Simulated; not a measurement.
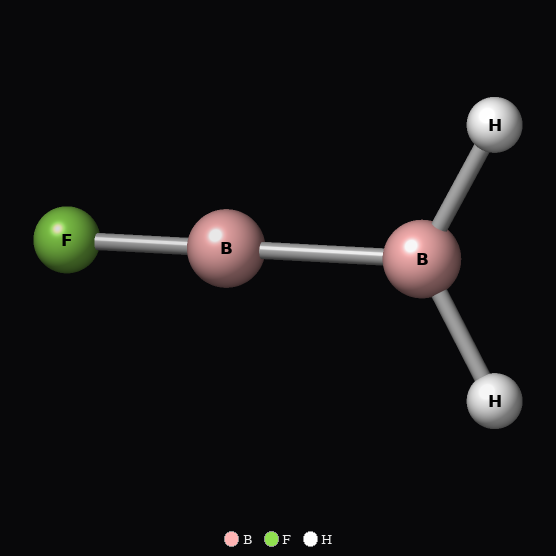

Every bond is drawn as one stick, whatever its order.

Charge 0, doublet. The computed structure is the end point of a PBE0-D4/def2-TZVP optimisation. No frequency run is at hand to confirm it as a minimum.

Describe the molecule.

The molecule is B₂FH₂. The point group is C2v. It is an open-shell species. All atoms lie on one plane. Coordination: 1 B trigonal planar; 1 B linear.

The parts below concern this one geometry. Atoms keep their numbers from picture to picture.

### Geometry

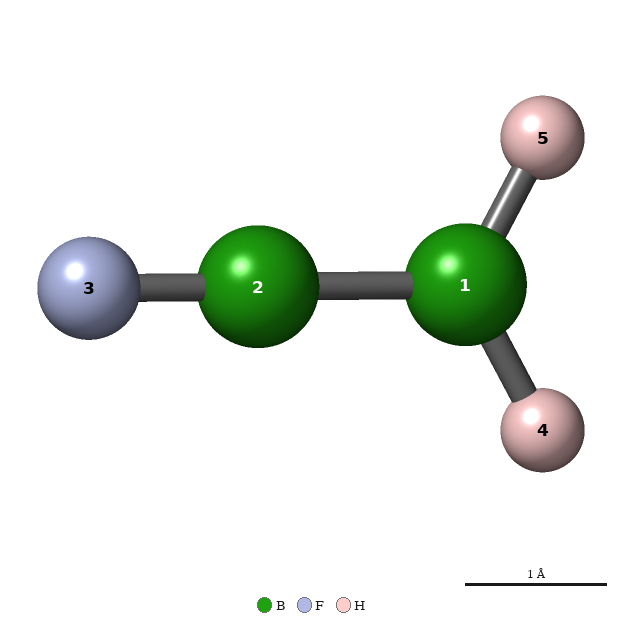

The atoms are numbered. No frequency run is at hand to confirm it as a minimum.

Give these bond angles: B2–B1–H4, H4–B1–H5, B1–B2–F3.

```
   angle  degrees
B2–B1–H4    119.1
H4–B1–H5    121.9
B1–B2–F3    180.0
```

### Electronic properties

No frequency run is at hand to confirm it as a minimum. Properties computed with UHF-CCSD(T), frozen core/def2-TZVPP.

Give the ⟨S²⟩ of the determinant at this level.

0.758.

Give the T1 diagnostic at this level.

0.017.

### Dipole moment

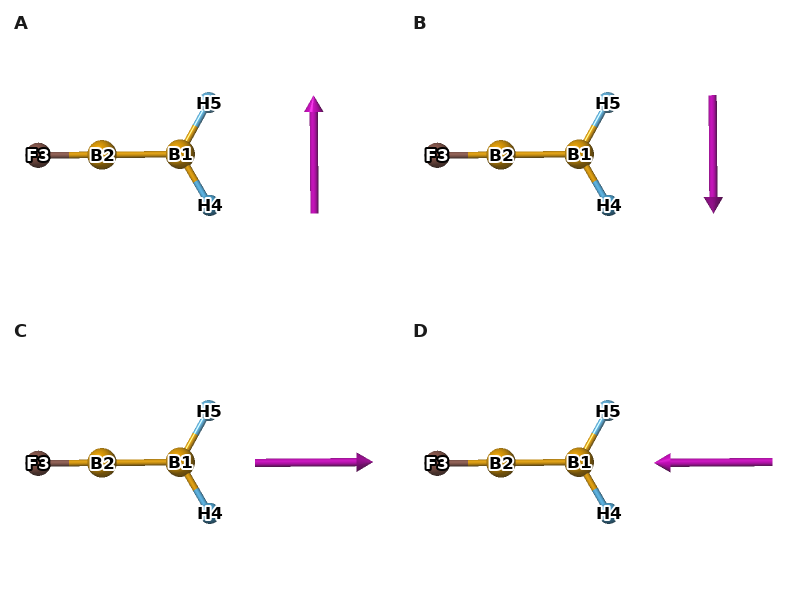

The same molecule four times, each with an arrow. No frequency run is at hand to confirm it as a minimum. Method: UKS PBE0-D4/def2-TZVP.

Which arrow points along the dipole moment, from the negative to the positive end?

D. The dipole moment is 1.49 D; it points from the side of H4, H5 to the side of F3 (the outermost atoms at the two ends).

### Charges

The questions are on Mulliken charges. No frequency run is at hand to confirm it as a minimum. Level of theory: UKS PBE0-D4/def2-TZVP.

List the Mulliken charges.

```tsv
atom	value (e)
B1	−0.34
B2	0.40
F3	−0.15
H4	0.04
H5	0.04
```

Mulliken values depend strongly on the basis set and can even reverse the polarity of a bond.

Wall-clock times with 5 atoms in the input: PBE0-D4/def2-TZVP, 7.5 s; CCSD(T)/def2-TZVPP, 23 s. They ran on 2 threads of Arm Neoverse V1. Launch command: `dft run in.yaml --threads 2 --pin off --events-out ev --progress --plain --max-ram 4352MiB`. This isn't a like-for-like benchmark. The hosts were shared, so the times are rough. The program was a development build.
